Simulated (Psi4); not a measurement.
CO₂: single-point calculation

The run: single-point calculation of CO₂, SMILES O=C=O. Method and program: MP2/def2-QZVPP, RHF (Psi4 1.11).

The geometry was optimised with PBE0/def2-TZVP.

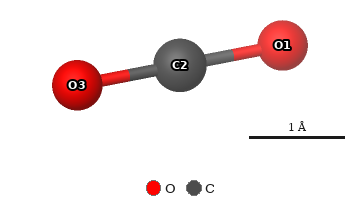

Figure 1. The structure (ball-and-stick view, seen at a tilt; atoms are numbered from 1 in the order of the input).

**Results in brief**

| quantity | value |
| --- | --- |
| outcome | converged |
| total energy | −188.367928 hartree |
| SCF energy | −187.724936 hartree |
| MP2 energy | −188.367928 hartree |
| correlation energy | −0.642993 hartree |
| basis functions | 171 |
| HOMO of the SCF reference | −14.83 eV |
| LUMO of the SCF reference | 3.24 eV |
| hardware | 2 threads of Intel Xeon @ 2.50GHz (Skylake/Cascade Lake), 189 GiB of memory available, shared host |
| wall time | 8.1 s (CPU time 10 s) |
| peak memory | 0.34 GiB |

**Input file (co2.py)**
```python
import psi4

psi4.set_memory('3300 MB')
psi4.set_num_threads(2)
psi4.core.set_output_file('run.log', False)

with open('co2.xyz') as f:
    atoms = ''.join(f.readlines()[2:])
molecule = psi4.geometry('0 1\n' + atoms + 'symmetry c1')

psi4.set_options({
    'basis': 'def2-QZVPP',
    'reference': 'rhf',
    'scf_type': 'df',
    'num_frozen_docc': 3,
})

e_tot, wfn = psi4.energy('mp2', molecule=molecule, return_wfn=True)
print(f'total energy {e_tot:.8f} hartree = {e_tot * 27.211386:.5f} eV')
```

**File co2.xyz**
```
3
CO2
O     -0.362300    -0.179954    -1.088306
C     -0.022450    -0.014194     0.004869
O      0.317400     0.151566     1.098048
```

Launch command:
```bash
python co2.py
```

**Log**
```
=> Loading Basis Set <=

    Name: DEF2-QZVPP
    Role: ORBITAL
    Keyword: BASIS

         ---------------------------------------------------------
                                   SCF
                              RHF Reference
                        2 Threads,   3147 MiB Core
         ---------------------------------------------------------

  ==> Geometry <==

    Molecular point group: c1
    Full point group: C_inf_v

    Geometry (in Angstrom), charge = 0, multiplicity = 1:

       Center              X                  Y                   Z               Mass
    ------------   -----------------  -----------------  -----------------  -----------------
         O            0.000000475433    -0.000000000000    -1.156723458998    15.994914619570
         C            0.000000475433     0.000000000000    -0.000001374518    12.000000000000
         O           -0.000000832122     0.000000000000     1.156724490214    15.994914619570

  Running in c1 symmetry.

  Rotational constants: A = ************  B =      0.39384  C =      0.39384 [cm^-1]
  Rotational constants: A = ************  B =  11807.16965  C =  11807.16965 [MHz]
  Nuclear repulsion =   58.557343370479941

  Charge       = 0
  Multiplicity = 1
  Electrons    = 22
  Nalpha       = 11
  Nbeta        = 11

  ==> Algorithm <==

  SCF Algorithm Type is DF.
  DIIS enabled.
  MOM disabled.
  Fractional occupation disabled.
  Guess Type is SAD.
  Energy threshold   = 1.00e-08
  Density threshold  = 1.00e-08
  Integral threshold = 1.00e-12

  ==> Primary Basis <==

  Basis Set: DEF2-QZVPP
    Blend: DEF2-QZVPP
    Number of shells: 51
    Number of basis functions: 171
    Number of Cartesian functions: 216
    Spherical Harmonics?: true
    Max angular momentum: 4

   => Loading Basis Set <=

    Name: (DEF2-QZVPP AUX)
    Role: JKFIT
    Keyword: DF_BASIS_SCF

  ==> Integral Setup <==

  DFHelper Memory: AOs need 0.056 GiB; user supplied 2.305 GiB.
  SCF_SUBTYPE=INCORE selected. In-core MEM_DF algorithm will be used.
  Using in-core AOs.

  ==> MemDFJK: Density-Fitted J/K Matrices <==

    J tasked:                   Yes
    K tasked:                   Yes
    wK tasked:                   No
    Memory [MiB]:              2360
    Algorithm:                 Core
    Schwarz Cutoff:           1E-12
    Mask sparsity (%):       1.4774
    Fitting Condition:        1E-10

   => Auxiliary Basis Set <=

  Basis Set: (DEF2-QZVPP AUX)
    Blend: DEF2-UNIVERSAL-JKFIT
    Number of shells: 75
    Number of basis functions: 229
    Number of Cartesian functions: 275
    Spherical Harmonics?: true
    Max angular momentum: 4

  Minimum eigenvalue in the overlap matrix is 1.3921695096E-04.
  Reciprocal condition number of the overlap matrix is 2.2095771324E-05.
    Using symmetric orthogonalization.

  ==> Pre-Iterations <==

  SCF Guess: Superposition of Atomic Densities via on-the-fly atomic UHF (no occupation information).

   -------------------------
    Irrep   Nso     Nmo
   -------------------------
     A        171     171
   -------------------------
    Total     171     171
   -------------------------

  ==> Iterations <==

                           Total Energy        Delta E     RMS |[F,P]|

   @DF-RHF iter SAD:  -186.85294627165715   -1.86853e+02   0.00000e+00
   @DF-RHF iter   1:  -187.64093755111836   -7.87991e-01   2.95892e-03 ADIIS/DIIS
   @DF-RHF iter   2:  -187.68204079152542   -4.11032e-02   2.16336e-03 ADIIS/DIIS
   @DF-RHF iter   3:  -187.72473178341659   -4.26910e-02   1.06663e-04 ADIIS/DIIS
   @DF-RHF iter   4:  -187.72492666157524   -1.94878e-04   2.10775e-05 DIIS
   @DF-RHF iter   5:  -187.72493493789705   -8.27632e-06   5.14878e-06 DIIS
   @DF-RHF iter   6:  -187.72493549995298   -5.62056e-07   1.00653e-06 DIIS
   @DF-RHF iter   7:  -187.72493552217020   -2.22172e-08   2.30077e-07 DIIS
   @DF-RHF iter   8:  -187.72493552375687   -1.58667e-09   3.85511e-08 DIIS
   @DF-RHF iter   9:  -187.72493552379484   -3.79714e-11   6.59735e-09 DIIS
  Energy and wave function converged.

  ==> Post-Iterations <==

    Orbital Energies [Eh]
    ---------------------

    Doubly Occupied:

       1A    -20.648914     2A    -20.648868     3A    -11.457225
       4A     -1.532874     5A     -1.479686     6A     -0.800215
       7A     -0.744230     8A     -0.717424     9A     -0.717424
      10A     -0.545061    11A     -0.545061

    Virtual:

      12A      0.119158    13A      0.167634    14A      0.167634
      15A      0.206629    16A      0.224675    17A      0.224675
      18A      0.355127    19A      0.391920    20A      0.391920
      21A      0.398613    22A      0.442336    23A      0.523346
      24A      0.523346    25A      0.559365    26A      0.559365
      27A      0.786270    28A      0.824912    29A      0.831054
      30A      0.831054    31A      0.973177    32A      0.973177
      33A      0.981584    34A      1.190916    35A      1.190916
      36A      1.211303    37A      1.238596    38A      1.430441
      39A      1.462727    40A      1.462727    41A      1.480272
      42A      1.480272    43A      1.649612    44A      1.649612
      45A      1.736383    46A      1.736383    47A      1.815786
      48A      1.815786    49A      1.870220    50A      1.922149
      51A      1.922149    52A      1.943105    53A      1.976984
      54A      1.976984    55A      2.188262    56A      2.306613
      57A      2.306613    58A      2.367951    59A      2.491330
      60A      2.561118    61A      2.561118    62A      2.737788
      63A      2.737788    64A      3.288590    65A      3.331438
      66A      3.331438    67A      3.435719    68A      3.435719
      69A      3.554965    70A      3.554965    71A      3.760176
      72A      3.760176    73A      3.852099    74A      4.050419
      75A      4.050419    76A      4.191740    77A      4.206684
      78A      4.206684    79A      4.241495    80A      4.241495
      81A      4.426312    82A      4.570066    83A      4.570066
      84A      4.580251    85A      4.580251    86A      4.756460
      87A      4.756460    88A      4.787398    89A      4.940312
      90A      4.989361    91A      4.993157    92A      4.993157
      93A      5.098703    94A      5.098703    95A      5.318519
      96A      5.318519    97A      5.619421    98A      5.694056
      99A      5.694056   100A      5.726155   101A      6.028155
     102A      6.028155   103A      6.033160   104A      6.033160
     105A      6.129444   106A      6.129444   107A      6.222278
     108A      6.222278   109A      6.324140   110A      6.324140
     111A      6.633932   112A      6.726993   113A      6.726993
     114A      6.899340   115A      7.597523   116A      7.597523
     117A      8.716631   118A      8.971115   119A      8.971115
     120A      9.310586   121A      9.310586   122A      9.336004
     123A      9.336004   124A      9.366629   125A      9.366629
     126A      9.794414   127A      9.794414   128A     10.089472
     129A     10.107496   130A     10.107496   131A     10.292527
     132A     10.405682   133A     10.787922   134A     10.787922
     135A     11.040328   136A     11.040328   137A     11.119437
     138A     11.119437   139A     11.269497   140A     11.503753
     141A     11.503753   142A     11.523759   143A     11.523759
     144A     11.727237   145A     11.727237   146A     12.093215
     147A     12.093215   148A     12.264260   149A     12.264260
     150A     12.452014   151A     12.530944   152A     12.530944
     153A     12.647696   154A     12.661901   155A     12.661901
     156A     12.968870   157A     12.968870   158A     13.937297
     159A     13.937297   160A     14.417229   161A     14.675387
     162A     15.257824   163A     15.568655   164A     15.607060
     165A     15.607060   166A     30.799287   167A     49.422922
     168A     49.443766   169A    151.411840   170A    256.584766
     171A    256.600616

    Final Occupation by Irrep:
              A
    DOCC [    11 ]
    NA   [    11 ]
    NB   [    11 ]

  @DF-RHF Final Energy:  -187.72493552379484

   => Energetics <=

    Nuclear Repulsion Energy =             58.5573433704799413
    One-Electron Energy =                -372.8905946581786566
    Two-Electron Energy =                 126.6083157639038603
    Total Energy =                       -187.7249355237948407

Computation Completed

Properties will be evaluated at   0.000000,   0.000000,   0.000000 [a0]

Properties computed using the SCF density matrix

 Multipole Moments:

 ------------------------------------------------------------------------------------
     Multipole            Electronic (a.u.)      Nuclear  (a.u.)        Total (a.u.)
 ------------------------------------------------------------------------------------

 L = 1.  Multiply by 2.5417464519 to convert [e a0] to [Debye]
 Dipole X            :          0.0000009           -0.0000000            0.0000009
 Dipole Y            :          0.0000000           -0.0000000            0.0000000
 Dipole Z            :         -0.0000099            0.0000000           -0.0000099
 Magnitude           :                                                    0.0000099

 ------------------------------------------------------------------------------------

	total time  =          4 seconds =       0.07 minutes

  //>>>>>>>>>>>>>>>>>>>>>>>>>>>>>>>>>>>//
  //               DFMP2               //
  //<<<<<<<<<<<<<<<<<<<<<<<<<<<<<<<<<<<//

   => Loading Basis Set <=

    Name: (DEF2-QZVPP AUX)
    Role: RIFIT
    Keyword: DF_BASIS_MP2

	 --------------------------------------------------------
	                          DF-MP2
	      2nd-Order Density-Fitted Moller-Plesset Theory
	              RMP2 Wavefunction,   2 Threads

	 --------------------------------------------------------

   => Auxiliary Basis Set <=

  Basis Set: (DEF2-QZVPP AUX)
    Blend: DEF2-QZVPP-RI
    Number of shells: 99
    Number of basis functions: 423
    Number of Cartesian functions: 573
    Spherical Harmonics?: true
    Max angular momentum: 5

	 --------------------------------------------------------
	                 NBF =   171, NAUX =   423
	 --------------------------------------------------------
	   CLASS    FOCC     OCC    AOCC    AVIR     VIR    FVIR
	   PAIRS       3      11       8     160     160       0
	 --------------------------------------------------------

	-----------------------------------------------------------
	 ==================> DF-MP2 Energies <====================
	-----------------------------------------------------------
	 Reference Energy          =    -187.7249355237948407 [Eh]
	 Singles Energy            =      -0.0000000000000000 [Eh]
	 Same-Spin Energy          =      -0.1670909341772419 [Eh]
	 Opposite-Spin Energy      =      -0.4759019178588948 [Eh]
	 Correlation Energy        =      -0.6429928520361368 [Eh]
	 Total Energy              =    -188.3679283758309850 [Eh]
	-----------------------------------------------------------
	 ================> DF-SCS-MP2 Energies <==================
	-----------------------------------------------------------
	 SCS Same-Spin Scale       =       0.3333333333333333 [-]
	 SCS Opposite-Spin Scale   =       1.2000000000000000 [-]
	 SCS Same-Spin Energy      =      -0.0556969780590806 [Eh]
	 SCS Opposite-Spin Energy  =      -0.5710823014306737 [Eh]
	 SCS Correlation Energy    =      -0.6267792794897544 [Eh]
	 SCS Total Energy          =    -188.3517148032846080 [Eh]
	-----------------------------------------------------------

	total time  =          1 seconds =       0.02 minutes
```

**Standard output**
```
total energy -188.36792838 hartree = -5125.75241 eV
```

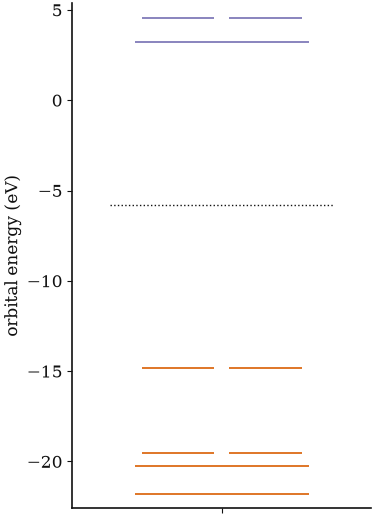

Figure 2. Orbital energies near the frontier (SCF reference); the dotted line parts filled from empty levels, and levels within 0.02 eV of each other stand side by side. Highest filled −14.83 eV, lowest empty 3.24 eV, 18.07 eV apart.
